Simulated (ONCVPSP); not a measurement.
# Pseudopotential generation for germanium: ONCV, PBEsol

Aim: build the potential from the settings below, then test how well it stands in for the atom: other configurations, scattering, ghost states and the plane-wave cutoff that it needs.

Program: ONCVPSP 4.0.1.1 (patched build). Reference atom: PBEsol, scalar-relativistic, spherical and spin-unpolarised. All values are calculated.

### 1 Settings

Typed settings, in words:

- element: germanium (Ge, Z = 32)
- type: optimised norm-conserving Vanderbilt (ONCV)
- frozen core: [Ne] 3s2
- valence charge: 20
- reference configuration: 3p6 3d10 4s1 4p3
- partial waves: 4s: rc 1.70 bohr, ncon 4, nbas 6, qcut 3.4 1/bohr, 1 projector; 3p+4p: rc 1.20 bohr, ncon 4, nbas 7, qcut 11.5 1/bohr, 2 projectors; 3d: rc 1.05 bohr, ncon 4, nbas 8, qcut 17 1/bohr, 2 projectors, debl 2.5 Ha; f scattering state at 0.05 Ha: rc 1.35 bohr, ncon 4, nbas 8, qcut 7.6 1/bohr, 2 projectors, debl 1.2 Ha
- local potential: polynomial inside 1.00 bohr (lpopt 5, dvloc0 0 Ha)
- core correction: Teter function fitted to the true core (icmod 2), fcfact 0.7

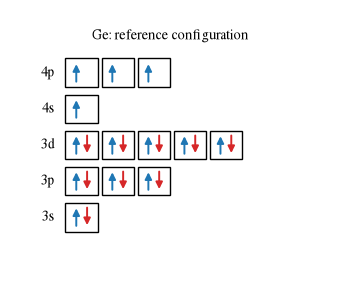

The outer shells as boxes. The arrows follow Hund's rule for the drawing; the calculation itself is spin-unpolarised.

### 2 The generation run

File Ge.dat:

```
# ATOM AND REFERENCE CONFIGURATION
# atsym  z   nc   nv     iexc    psfile
  Ge 32.00    4    4  -116133      upf
#
#   n    l    f
    1    0    2.00
    2    0    2.00
    2    1    6.00
    3    0    2.00
    3    1    6.00
    3    2   10.00
    4    0    1.00
    4    1    3.00
#
# PSEUDOPOTENTIAL AND OPTIMIZATION
# lmax
    3
#
#   l,   rc,      ep,       ncon, nbas, qcut
    0    1.70    0.00    4    6    3.40
    1    1.20    0.00    4    7   11.50
    2    1.05    0.00    4    8   17.00
    3    1.35    0.05    4    8    7.60
#
# LOCAL POTENTIAL
# lloc, lpopt,  rc(5),   dvloc0
    4    5    1.00    0.00
#
# VANDERBILT-KLEINMAN-BYLANDER PROJECTORs
# l, nproj, debl
    0    1    1.10
    1    2    3.10
    2    2    2.50
    3    2    1.20
#
# MODEL CORE CHARGE
# icmod, fcfact, rcfact
    2    0.70    0.90
#
# LOG DERIVATIVE ANALYSIS
# epsh1, epsh2, depsh
   -6.00    5.00    0.04
#
# OUTPUT GRID
# rlmax, drl
    6.00    0.01
#
# TEST CONFIGURATIONS
# ncnf
    4
# nvcnf
#   n    l    f
    4
    3    1    6.00
    3    2   10.00
    4    0    2.00
    4    1    2.00
#
    4
    3    1    6.00
    3    2   10.00
    4    0    2.00
    4    1    1.00
#
    4
    3    1    6.00
    3    2   10.00
    4    0    2.00
    4    1    0.00
#
    4
    3    1    6.00
    3    2    9.00
    4    0    2.00
    4    1    3.00
#
```

Run with:

```bash
oncvpsp.x < Ge.dat > Ge.out
```

Output in Ge.out (without the consistency checks and plot data):

```text
ONCVPSP  (Optimized Norm-Conservinng Vanderbilt PSeudopotential)
scalar-relativistic version 4.0.1.1, modified

#   n    l    f        energy (Ha)
    1    0    2.00    -4.0254583E+02
    2    0    2.00    -5.0433878E+01
    2    1    6.00    -4.4092477E+01
    3    0    2.00    -6.2441431E+00
    3    1    6.00    -4.3076039E+00
    3    2   10.00    -1.1411587E+00
    4    0    1.00    -4.6671607E-01
    4    1    3.00    -1.6862105E-01

Reference configufation results
  iterations    26
  all-electron total energy (Ha)   -2.09700073D+03

Begin loop to  construct optimized pseudo wave functions
and semi-local pseudopoentials for all angular momenta

Calculating optimized projector #   1

 for l=   0

    Fraction of norm inside rc  0.345292
    Optimizing pswf for qcut=   3.39 a_B^-1,  ecut=   5.76 Ha
    Residual kinetic energy error=  1.17D-02 Ha

    Energy error per electron        Cutoff
         Ha          eV             Ha
         0.01000     0.27211        5.99
         0.00100     0.02721       18.18
         0.00010     0.00272       24.34
         0.00001     0.00027       28.51

Calculating optimized projector #   1

 for l=   1

    Fraction of norm inside rc  0.964664
    Optimizing pswf for qcut=  11.52 a_B^-1,  ecut=  66.31 Ha
    Residual kinetic energy error=  3.79D-06 Ha

    Energy error per electron        Cutoff
         Ha          eV             Ha
         0.01000     0.27211       41.65
         0.00100     0.02721       50.88
         0.00010     0.00272       57.59
         0.00001     0.00027       63.85

Calculating optimized projector #   2

 for l=   1

    Fraction of norm inside rc  0.039549
    Optimizing pswf for qcut=  11.52 a_B^-1,  ecut=  66.31 Ha
    Residual kinetic energy error=  1.14D-06 Ha

    Energy error per electron        Cutoff
         Ha          eV             Ha
         0.01000     0.27211       30.61
         0.00100     0.02721       42.52
         0.00010     0.00272       52.44
         0.00001     0.00027       60.10

   Wellstate for l =  2  n =  5
     eigenvalue =   1.3588
     asymptotic potential =   1.8588
     half-point radius =  4.0958

Calculating optimized projector #   1

 for l=   2

    Fraction of norm inside rc  0.827955
    Optimizing pswf for qcut=  16.99 a_B^-1,  ecut= 144.25 Ha
    Residual kinetic energy error=  1.21D-07 Ha

    Energy error per electron        Cutoff
         Ha          eV             Ha
         0.01000     0.27211       89.09
         0.00100     0.02721      105.38
         0.00010     0.00272      117.99
         0.00001     0.00027      128.51

Calculating optimized projector #   2

 for l=   2

    Fraction of norm inside rc  0.036139
    Optimizing pswf for qcut=  16.99 a_B^-1,  ecut= 144.25 Ha
    Residual kinetic energy error=  7.85D-08 Ha

    Energy error per electron        Cutoff
         Ha          eV             Ha
         0.01000     0.27211       73.92
         0.00100     0.02721       94.61
         0.00010     0.00272      111.16
         0.00001     0.00027      123.96

   Wellstate for l =  3  n =  4
     eigenvalue =   0.0500
     asymptotic potential =   0.5500
     half-point radius = 50.8917

   Wellstate for l =  3  n =  5
     eigenvalue =   1.2500
     asymptotic potential =   1.7500
     half-point radius =  5.4063

Calculating optimized projector #   1

 for l=   3

    Fraction of norm inside rc  0.000000
    Optimizing pswf for qcut=   7.59 a_B^-1,  ecut=  28.83 Ha
    Residual kinetic energy error=  1.13D-08 Ha

    Energy error per electron        Cutoff
         Ha          eV             Ha
         0.01000     0.27211        0.01
         0.00100     0.02721        0.09
         0.00010     0.00272        0.26
         0.00001     0.00027        0.65

Calculating optimized projector #   2

 for l=   3

    Fraction of norm inside rc  0.014646
    Optimizing pswf for qcut=   7.59 a_B^-1,  ecut=  28.83 Ha
    Residual kinetic energy error=  5.05D-05 Ha

    Energy error per electron        Cutoff
         Ha          eV             Ha
         0.01000     0.27211        7.13
         0.00100     0.02721       16.90
         0.00010     0.00272       26.33
         0.00001     0.00027       35.50

Construct Vanderbilt / Kleinmman-Bylander projectors

B matrix Hermiticity error, ll=   1
   1   2    4.8907E-04

  Orthonormal projector coefficients -3.6379E+00 -5.0529E-01

B matrix Hermiticity error, ll=   2
   1   2   -2.9267E-04

  Orthonormal projector coefficients -2.1377E+01 -5.6795E+00

B matrix Hermiticity error, ll=   3
   1   2    8.4901E-09

  Orthonormal projector coefficients -1.5466E+01 -1.6084E+00

Model core correction analysis
  based on d2Exc/dn_idn_j

d2excae - all-electron derivatives

   -4.167161D-02   -3.425913D-02   -3.350751D-03   -1.587812D-03
   -3.425929D-02   -3.338008D-02   -6.403883D-03   -3.057537D-03
   -3.350593D-03   -6.403236D-03   -3.335226D-02   -2.544870D-02
   -1.587806D-03   -3.057435D-03   -2.544941D-02   -2.602262D-02

d2excps - pseudofunction derivatives with no core correction

   -4.661395D-02   -4.144426D-02   -2.820699D-03   -1.787559D-03
   -4.144442D-02   -3.854940D-02   -6.199897D-03   -3.294073D-03
   -2.820528D-03   -6.199225D-03   -3.360157D-02   -2.544019D-02
   -1.787562D-03   -3.293978D-03   -2.544099D-02   -2.604404D-02

rms 2nd derivative error    3.115490E-03

amplitude prefactor, scale prefactor
    7.9888    1.2694

d2excps - pseudofunction derivatives with core correction

   -4.345045D-02   -3.953657D-02   -2.794469D-03   -1.609025D-03
   -3.953668D-02   -3.724006D-02   -6.186147D-03   -3.187727D-03
   -2.794297D-03   -6.185474D-03   -3.360136D-02   -2.543863D-02
   -1.609020D-03   -3.187630D-03   -2.543943D-02   -2.603415D-02

rms 2nd derivative error    2.158948E-03

Pseudoatom total energy -227.855971

Diagnostic tests using Vanderbilt-Kleinman-Bylander pseudopotentials
  1 or more projectors used as specified by nproj input data

   l    rcore       rmatch      e in        delta e   norm test  slope test

   0   1.7033529   1.7550704  -0.4667161  -0.0000024   1.0000001   1.0000919

   1   1.2039869   1.2405425  -4.3076039  -0.0000194   1.0003166   1.0003048
   1   1.2039869   1.2405425  -0.1686210   0.0000094   1.0000568   1.0000519

   2   1.0555193   1.0875672  -1.1411587  -0.0000168   1.0002097   1.0002368
   2   1.0555193   1.0875672   1.3588413   0.0000276   1.0004055   1.0004055

   3   1.3570048   1.3982064   0.0500000   0.0000400   1.0000536   1.0000536
   3   1.3570048   1.3982064   1.2500000   0.0000658   1.0000842   1.0000842

 Testing for bound ghosts
   n   l    E NL Schr. Eq   E Basis Diag.   E Cutoff

       0                       -3.224144     26.02  WARNING - GHOST(-)
   1   0       -0.466719       -0.460929     26.02

   2   1       -4.307623       -4.307622    154.86
   3   1       -0.168612        0.008156    154.86

   3   2       -1.141175       -1.139637    309.63

 Testing for highly-localized positive-energy ghosts
       l    <radius>/rc     E Basis Diag.   E Cutoff

Test configuration 0

   n   l     f        eae           eps        diff
   1   0  2.0000 -402.54582572
   2   0  2.0000  -50.43387774
   2   1  6.0000  -44.09247736
   3   0  2.0000   -6.24414314
   3   1  6.0000   -4.30760385   -4.30762321   -1.94D-05
   3   2 10.0000   -1.14115870   -1.14117545   -1.68D-05
   4   0  1.0000   -0.46671607   -0.46671852   -2.44D-06
   4   1  3.0000   -0.16862105   -0.16861165    9.40D-06

    Total energies and differences
      AE_ref= -2.09700073D+03  AE_tst= -2.09700073D+03  dif=  0.00D+00
      PS_ref= -2.27855971D+02  PS_tst= -2.27855971D+02  dif=  1.42D-11
      PSP excitation error= -1.42D-11

Test configuration 1

   n   l     f        eae           eps        diff
   1   0  2.0000 -402.47925915
   2   0  2.0000  -50.36994596
   2   1  6.0000  -44.02854919
   3   0  2.0000   -6.17815540
   3   1  6.0000   -4.24181632   -4.24712415   -5.31D-03
   3   2 10.0000   -1.07721084   -1.08151155   -4.30D-03
   4   0  2.0000   -0.43157489   -0.43123600    3.39D-04
   4   1  2.0000   -0.14321623   -0.14325176   -3.55D-05

    Total energies and differences
      AE_ref= -2.09700073D+03  AE_tst= -2.09729404D+03  dif= -2.93D-01
      PS_ref= -2.27855971D+02  PS_tst= -2.28149108D+02  dif= -2.93D-01
      PSP excitation error= -1.67D-04

Test configuration 2

   n   l     f        eae           eps        diff
   1   0  2.0000 -402.81481964
   2   0  2.0000  -50.70273372
   2   1  6.0000  -44.36169648
   3   0  2.0000   -6.51055147
   3   1  6.0000   -4.57423367   -4.58063523   -6.40D-03
   3   2 10.0000   -1.40889149   -1.41417749   -5.29D-03
   4   0  2.0000   -0.73106627   -0.73065314    4.13D-04
   4   1  1.0000   -0.41368296   -0.41374964   -6.67D-05

    Total energies and differences
      AE_ref= -2.09700073D+03  AE_tst= -2.09702014D+03  dif= -1.94D-02
      PS_ref= -2.27855971D+02  PS_tst= -2.27875119D+02  dif= -1.91D-02
      PSP excitation error= -2.54D-04

Test configuration 3

   n   l     f        eae           eps        diff
   1   0  2.0000 -403.22436181
   2   0  2.0000  -51.10592045
   2   1  6.0000  -44.76566347
   3   0  2.0000   -6.91266269
   3   1  6.0000   -4.97630339   -4.98426968   -7.97D-03
   3   2 10.0000   -1.80910453   -1.81585721   -6.75D-03
   4   0  2.0000   -1.07613442   -1.07556250    5.72D-04

    Total energies and differences
      AE_ref= -2.09700073D+03  AE_tst= -2.09645239D+03  dif=  5.48D-01
      PS_ref= -2.27855971D+02  PS_tst= -2.27307221D+02  dif=  5.49D-01
      PSP excitation error= -4.08D-04

Test configuration 4

   n   l     f        eae           eps        diff
   1   0  2.0000 -402.90718155
   2   0  2.0000  -50.84133928
   2   1  6.0000  -44.49610391
   3   0  2.0000   -6.56918476
   3   1  6.0000   -4.62431295   -4.63738843   -1.31D-02
   3   2  9.0000   -1.43755547   -1.44467405   -7.12D-03
   4   0  2.0000   -0.51603195   -0.51085070    5.18D-03
   4   1  3.0000   -0.18988922   -0.19069698   -8.08D-04

    Total energies and differences
      AE_ref= -2.09700073D+03  AE_tst= -2.09620535D+03  dif=  7.95D-01
      PS_ref= -2.27855971D+02  PS_tst= -2.27054748D+02  dif=  8.01D-01
      PSP excitation error= -5.84D-03
```

Run time: 7.1 s. Hardware: 1 thread of AMD EPYC 7R43, shared host.

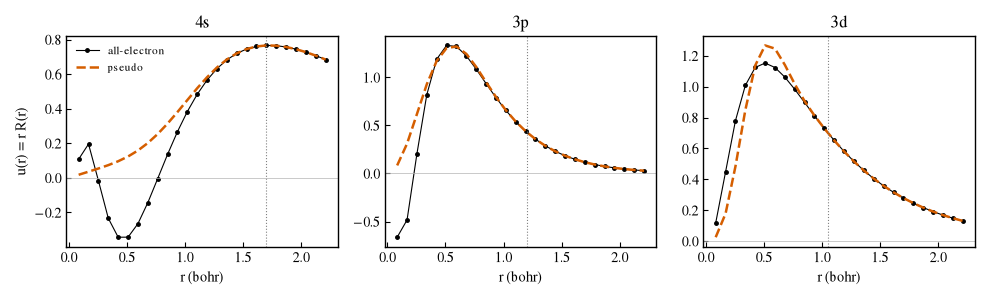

Bound waves of the atom and their pseudo partners (4s, 3p, 3d), with the matching radii dotted. The curves join 26 sampled radii, too few to resolve the innermost nodes.

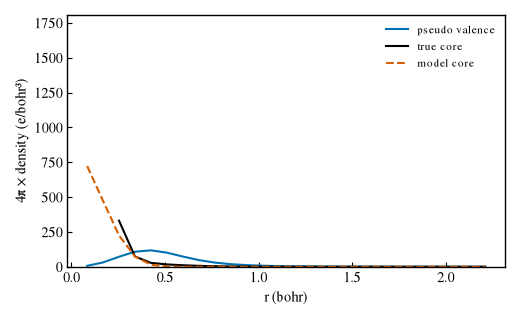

Valence density, true core and model core. The true core is left out near the nucleus, where the program caps it.

### 3 Transferability, from the output's test configurations

Excitation and ionisation energies from 3p6 3d10 4s1 4p3, with the error of the potential.

```tsv
valence configuration	charge	ΔE all-electron (eV)	error AE − PS (meV)
3p6 3d10 4s2 4p2	0	-7.981	-4.5
3p6 3d10 4s2 4p1	+1	-0.528	-6.9
3p6 3d10 4s2 4p0	+2	14.921	-11
3p6 3d9 4s2 4p3	0	21.643	-159
```

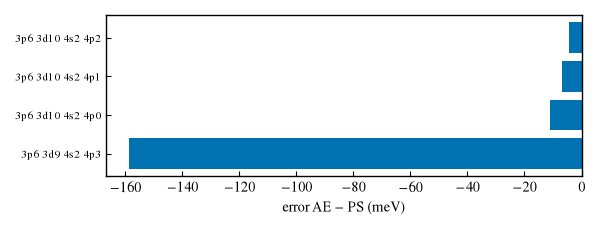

Error of the potential in each test configuration.

### 4 Does it scatter like the atom?

Taken from the files of the generation run. The phase is arctan(r·R′/R) of the radial function R, unwrapped, with energies in Ha. A pole is an energy at which the radial function vanishes at the test radius. The pseudo phase is shifted by a multiple of π to meet the all-electron one at the reference energy. Levels narrower than the energy grid can be missing from the poles. The last column is the largest difference on the grid between −0.5 and +0.5 Ha.

| channel | radius (bohr) | reference (Ha) | poles AE | poles PS | window around the reference with phases within 0.05 rad (Ha) | largest difference near zero (rad) |
| --- | --- | --- | --- | --- | --- | --- |
| s | 1.72 | -0.47 | 2.15 | -3.20, 2.04 | -3.0 to 3.4 | 0.002 |
| p | 1.22 | -0.17 | -3.83 | -3.83 | the whole range | 0.000 |
| d | 1.07 | -1.14 | 0.06 | 0.06 | the whole range | 0.000 |
| f | 1.37 | 0.05 | none | none | the whole range | 0.000 |

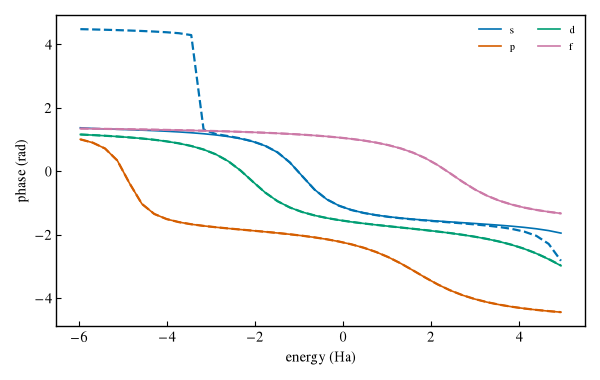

All-electron (solid) and pseudo (dashed) phases against energy.

### 5 Convergence and ghost test

From the same output: the cutoffs (Ha) at which the residual kinetic energy of the hardest occupied pseudo-wave falls to 1 and 0.1 mHa per electron are 105 Ha and 118 Ha.

The program's own ghost test: GHOST(-) flagged for s at -87.7 eV; no localised positive-energy state flagged.

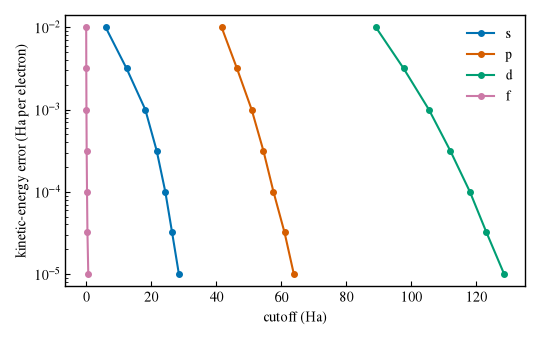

Convergence profile of the first projector's wave in each channel.

### 6 Outcome

```
                                                quantity                          value
  cutoffs for 1 and 0.1 mHa per electron, occupied waves              105 Ha and 118 Ha
                                            bound ghosts                 s at -87.73 eV
                                          GHOST(+) flags             none at low energy
                            largest test error (AE − PS)  -159 meV, for 3p6 3d9 4s2 4p3
largest phase difference near zero energy, channels read                      0.002 rad
 rms error of d²Exc/dn², without and with the model core              3.12 and 2.16 mHa
```

**Reading.** A bound ghost (s) makes it unfit for use: electrons can fall into a state that the atom doesn't have. By total energies transferability is poor: the largest error is 159 meV on 21.6 eV, for 3p6 3d9 4s2 4p3. It counts as very hard, with 105 Ha needed at the looser tolerance. At the looser tolerance the 3d wave is the slowest; 3p needs 51 Ha. Near zero energy the phases of the channels with partial waves agree within 0.002 rad. The pseudo curves have a pole with no partner nearby in the atom's: s at -3.20 Ha. These are tests on the free atom; a crystal test is still owed.
